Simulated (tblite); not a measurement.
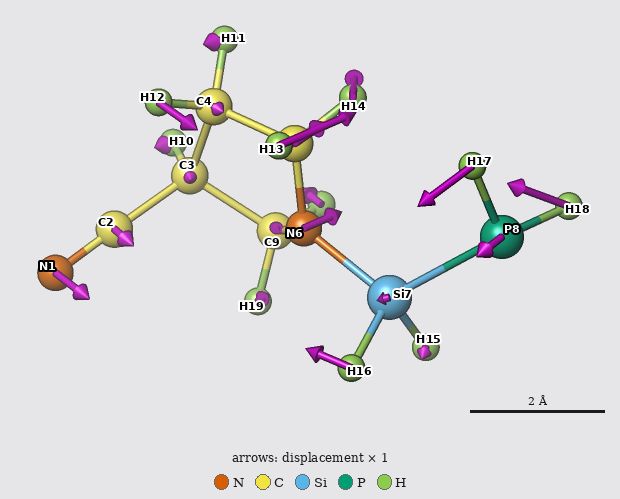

This is a relaxation of C5H11N2PSi. The starting structure is drawn; purple arrows show the displacements, at their true length. The two geometries are superimposed by the best rigid fit.

Style: ball-and-stick. Shown at a tilt.

Theory: GFN2-xTB geometry optimisation, gas phase (tblite 0.8.0). 

Q: Which element moves most?

A: Hydrogen: up to 1.45 Å, against 0.84 Å for nitrogen.

Q: What happened in the run?

A: The largest move after the best rigid fit is that of an H atom, 1.45 Å. Largest moves by element: H 1.45 Å, N 0.84 Å, C 0.81 Å, P 0.65 Å, Si 0.21 Å. Some distances before and after: H–P 1.459 → 1.381 Å, P–Si 2.182 → 2.241 Å, C–N 1.389 → 1.446 Å, C–H 1.120 → 1.091 Å. Among the angles between lasting bonds that change: H–P–H 111.9° → 92.5°, Si–P–H 111.2° → 96.0°, Si–P–H 110.1° → 96.5°. Groups turn about C–C by about 20°. The energy falls by 103.6 kJ/mol in 172 geometry steps. The run took 3 s on 1 thread of Arm Neoverse N1, on a shared host.
